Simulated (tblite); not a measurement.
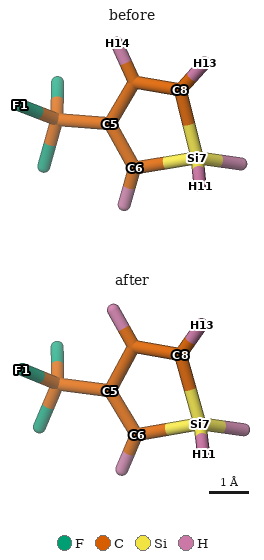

The structure of C₅H₅F₃Si before (top) and after (bottom) a relaxation, at one scale.

Style: stick. Shown from a free direction.

Theory: GFN2-xTB geometry optimisation, gas phase in tblite. 

**What changed between the two?**

The energy falls by 10.7 kcal/mol in 32 geometry steps. The atom that moves furthest after the best rigid fit is an F atom (0.16 Å). By element the largest moves are F 0.16 Å, H 0.12 Å, Si 0.09 Å, C 0.07 Å. Among the contacts that change: C–C 1.403 → 1.461 Å, C–F 1.391 → 1.348 Å, C–Si 1.849 → 1.888 Å, C–H 1.115 → 1.080 Å. Bond angles that change, for instance: C–C–H 132.0° → 122.1°, Si–C–H 121.7° → 129.3°, C–C–H 128.2° → 121.8°.

The GFN2-xTB geometry optimisation behind this (14 atoms in its input) took 0.17 s (wall time) on one thread of Arm Neoverse V2, with a peak memory of 0.18 GiB. The host was shared with other jobs.
